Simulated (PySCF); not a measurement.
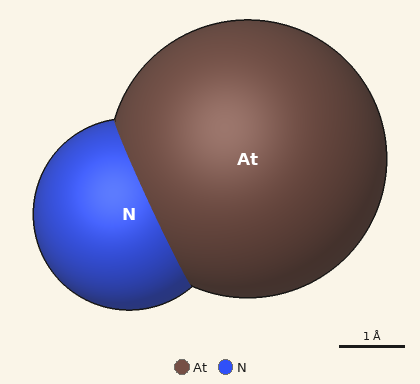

A diatomic species, drawn at its BLYP/cc-pVDZ(-PP) (UKS) bond length. Charge +1, doublet. Singly occupied orbitals: π↑. Program: PySCF 2.14.0; At cc-pVDZ-PP with ECP60, N cc-pVDZ; scalar-relativistic core potentials.

Give the equilibrium distance, the harmonic wavenumber and the dissociation energy to ground-configuration atoms with BLYP/cc-pVDZ(-PP) (UKS); LC-wPBE/cc-pVDZ(-PP) (UKS); PBE0/cc-pVDZ(-PP) (UKS); r2SCAN/cc-pVDZ(-PP) (UKS).

The species is NAt(+).

| level | r_e (Å) | ω_e (cm⁻¹) | D_e (eV) |
| --- | --- | --- | --- |
| BLYP/cc-pVDZ(-PP) (UKS) | 2.027 | 632 | 2.70 |
| LC-wPBE/cc-pVDZ(-PP) (UKS) | 2.052 | 516 | 1.29 |
| PBE0/cc-pVDZ(-PP) (UKS) | 2.044 | 526 | 1.75 |
| r2SCAN/cc-pVDZ(-PP) (UKS) | 2.051 | 528 | 1.84 |

The determinant isn't a pure spin state (⟨S²⟩ up to 1.45).
